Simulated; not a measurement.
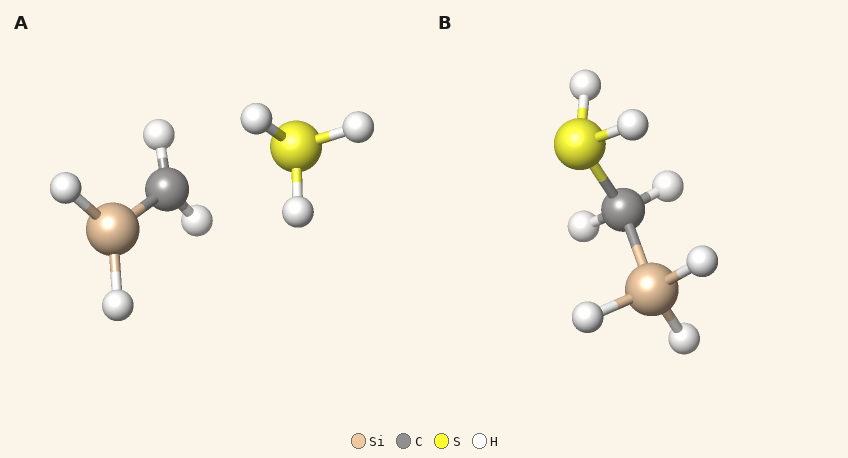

2 stationary structures of one formula. State: charge +1, singlet. Geometries: PBE0-D4/def2-TZVP. Electronic energies: RHF-CCSD(T) (frozen core)/def2-TZVPP, without zero-point energy. No frequency run is at hand to confirm each as a minimum. Each is one conformer, not always the lowest.

> Rank them by energy, lowest first.

B is lowest; A lies 45.0 kcal/mol above it.

Give E(B) − E(A) in kcal/mol at these levels too: RHF-CCSD(T) (frozen core)/def2-TZVPP; B3LYP-D4/def2-TZVPP; PBE-D4/def2-TZVPP; PBE0-D4/def2-TZVP; ωB97M-V/def2-TZVPP; PBE0-D4/def2-TZVPP; r2SCAN-D4/def2-TZVPP.

```csv
level,E(B) − E(A) (kcal/mol)
RHF-CCSD(T) (frozen core)/def2-TZVPP,−45.0
B3LYP-D4/def2-TZVPP,−42.4
PBE-D4/def2-TZVPP,−41.3
PBE0-D4/def2-TZVP,−46.3
ωB97M-V/def2-TZVPP,−46.0
PBE0-D4/def2-TZVPP,−46.1
r2SCAN-D4/def2-TZVPP,−44.5
```

Time and hardware: 14 timed runs behind this (inputs of 10 atoms) took 2.3 to 62 s of wall time each (median 5.2 s), on 2 threads of Arm Neoverse V2. The hosts were shared with other jobs. The program was a development build.
